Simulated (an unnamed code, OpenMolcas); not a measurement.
**C3H8O2 (2-methoxyethanol): a line through the functionals**

C3H8O2 has 13 atoms, charge 0, and is taken as a singlet. SMILES: `COCCO`. Geometry: relaxed at PBE0-D4/def2-TZVP. This is a higher conformer, about 14 kJ/mol above the lowest found by a separate search.

The HOMO–LUMO gap y, in eV, basis def2-SVP; a is the functional's share of exact exchange. Programs: unnamed code, OpenMolcas 26.06.

| functional | program | a | y (eV) |
| --- | --- | --- | --- |
| r2SCAN | unnamed code | 0 | 7.59 |
| TPSS | OpenMolcas | 0 | 6.88 |
| B3LYP | unnamed code | 0.2 | ? |
| PBE0 | unnamed code | 0.25 | 9.10 |
| BHLYP | unnamed code | 0.5 | 11.41 |

Problem. Fit y = c + s·a to the known rows and predict B3LYP.

Solution. 
1. Means of the 4 rows: a = 0.1875, y = 8.745.
2. Σ(Δa)² = 0.17188, Σ(Δa·Δy) = 1.4213, so the slope is 1.4213/0.17188 = 8.2691.
3. Intercept: 8.745 − (8.2691) × 0.1875 = 7.195. The largest residual of the fit is 0.39.
4. B3LYP: 7.195 + (8.2691) × 0.2 = 8.85 eV.

The run gave 8.42 eV, so the prediction is off by +0.43 eV, about the scatter of the fit. Exact exchange lowers occupied levels and raises empty ones. The rows mix families of semi-local functionals, which the line can't see.

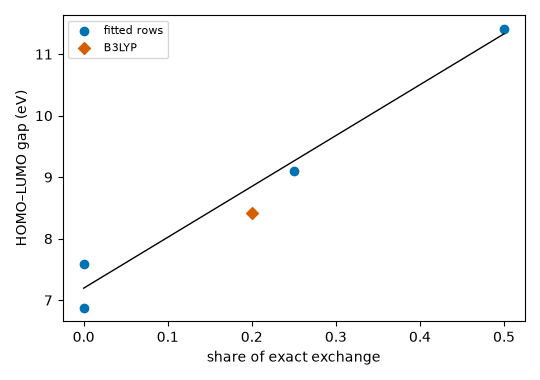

The fitted line, with the withheld row.

Wall-clock times with 13 atoms in the input: unnamed code (4 runs), 13 to 18 s each on one thread of AMD EPYC 7R43 (Zen 3). The hosts were shared, and the unnamed code was a development build.
